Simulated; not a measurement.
**C6H17NZn: density, localisation and related maps**

```xyz
25

Zn   -0.4143    0.6401    0.3322
C    -0.0872    2.2394   -0.7974
C    -0.2629    2.0126   -2.2988
C    -1.1835   -0.5492    1.7188
C    -2.1633    0.0958    2.6968
H     1.4976   -0.2561   -1.4201
N     1.1557   -0.7885   -0.6288
C     2.2466   -1.0200    0.3043
C     0.5516   -2.0244   -1.1002
H     0.9331    2.5942   -0.5985
H    -0.7415    3.0566   -0.4758
H     0.3877    1.2172   -2.6827
H    -1.2870    1.7184   -2.5486
H    -0.0364    2.9055   -2.8941
H    -1.6778   -1.3856    1.2065
H    -0.3573   -1.0081    2.2783
H    -2.5588   -0.6151    3.4328
H    -3.0242    0.5295    2.1794
H    -1.6969    0.9095    3.2601
H     2.6976   -0.0676    0.5889
H     1.8527   -1.4917    1.2067
H     3.0295   -1.6696   -0.1098
H    -0.2205   -1.7999   -1.8381
H     1.2822   -2.7088   -1.5524
H     0.0773   -2.5339   -0.2594
```

The reactant side of a reaction path; geometry: PBE0-D4/def2-TZVP.

Computed with RKS PBE0-D4/def2-TZVPP.

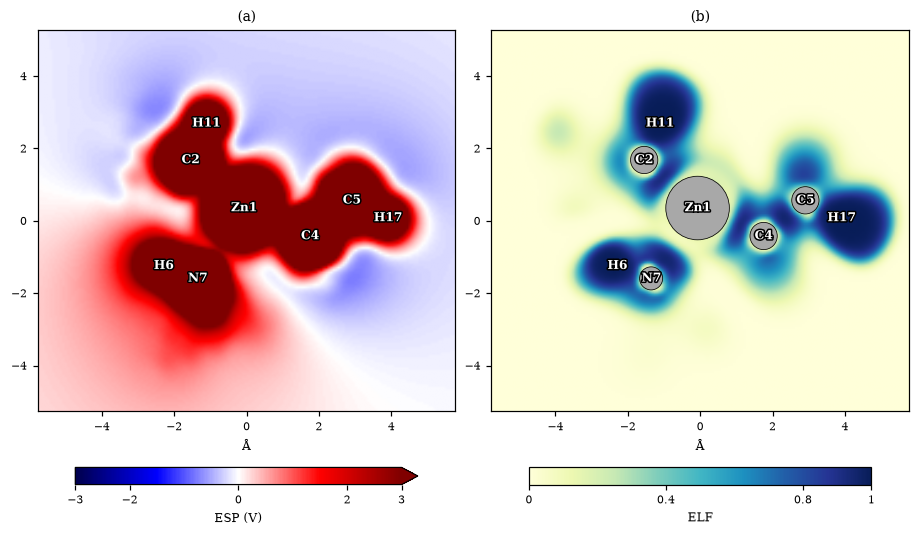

Figure 1. (a) molecular electrostatic potential; (b) electron localisation function on the plane of atoms C2, Zn1 and N7. Grey discs cover the atomic cores in the ELF map.

### Read the bonding off the picture.

The section cuts through Zn, C, H and N sites.
C–C (1.53 Å): the ELF peaks at about 0.95 between the atoms: a shared electron pair.
C–Zn (1.98 Å): the ELF peaks at about 0.90 in the valence shell of C, 0.7 Å from its nucleus, and is about 0.45 at the midpoint.
Zn–N (2.33 Å): the ELF peaks at about 0.95 in the valence shell of N, 0.6 Å from its nucleus, and is about 0.20 at the midpoint.
N–H (1.01 Å): the ELF climbs to about 1 towards the hydrogen, as it does in any bond to H; an ordinary covalent bond to hydrogen.
C–H (1.10 Å): the ELF climbs to about 1 towards the hydrogen (a covalent bond by its length).
In this plane, outside the dense part of the molecule, the potential is most negative (−0.8 V) near C4.

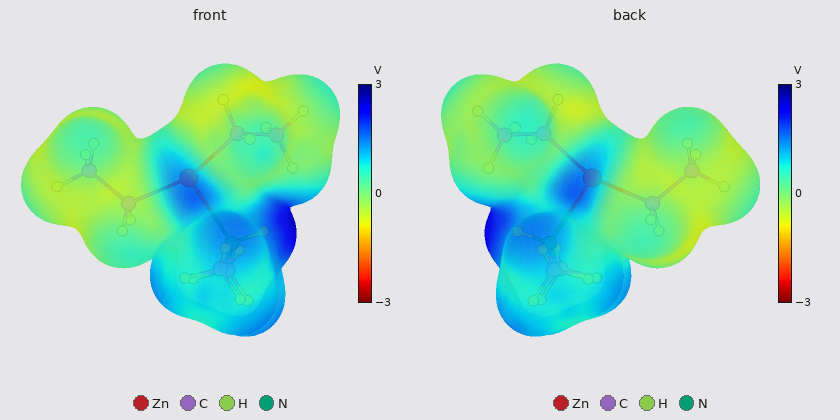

Figure 2. The molecular electrostatic potential painted on the density surface at 0.004 e/bohr³, seen from the front and from behind; red is negative and blue positive.

### Where is the surface potential most negative and most positive?

The most negative region (about −0.8 V) lies over C2 and C4, the most positive (about +2.4 V) over H6.

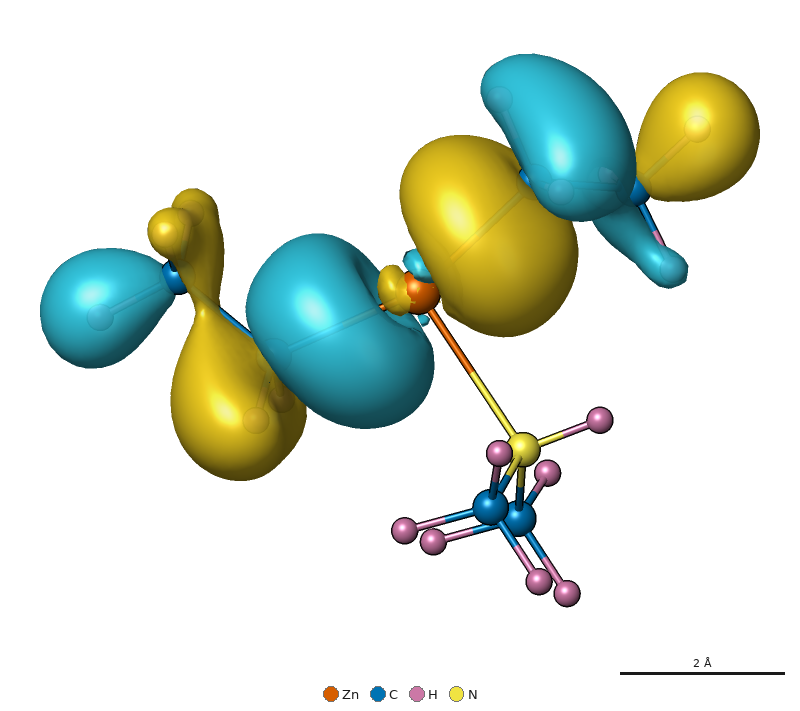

Figure 3. The HOMO at ±0.08 Å⁻³ᐟ² (yellow and cyan are the two phases), seen across its widest extent.

### Describe this orbital and give its energy.

By Hirshfeld shares it lies mainly on C4 (about 25 %), C2 (about 25 %) and Zn1 (about 20 %). Its energy is −5.88 eV.

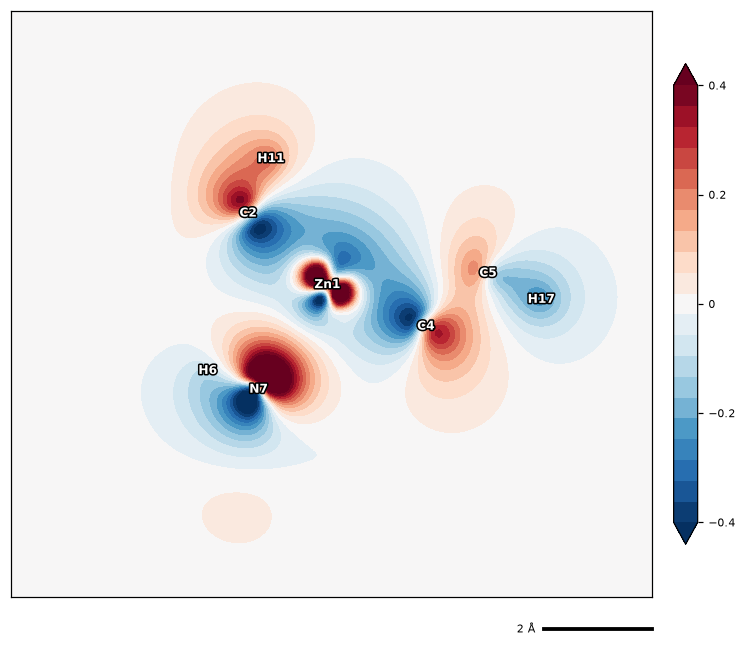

Figure 4. The HOMO−1 on the plane of atoms C2, Zn1 and N7 (values in Å⁻³ᐟ²; the overall sign is arbitrary).

### Where does this orbital lie, and at what energy?

It lies mainly on Zn1 (about 25 %), N7 (about 20 %), C2 (about 15 %) and C4 (about 10 %). Its energy is −6.61 eV.

Cost: the PBE0-D4/def2-TZVPP run behind this (25 atoms in its input) took 2.2 s of wall time on one NVIDIA H100 GPU, with 11 threads of AMD EPYC 7R13. Command: `dft run in.yaml --threads 11 --pin off --events-out ev --progress --plain --max-ram 174080MiB --backend cuda --devices 0, --max-vram 75GiB`. The host was shared, and the program was a development build.
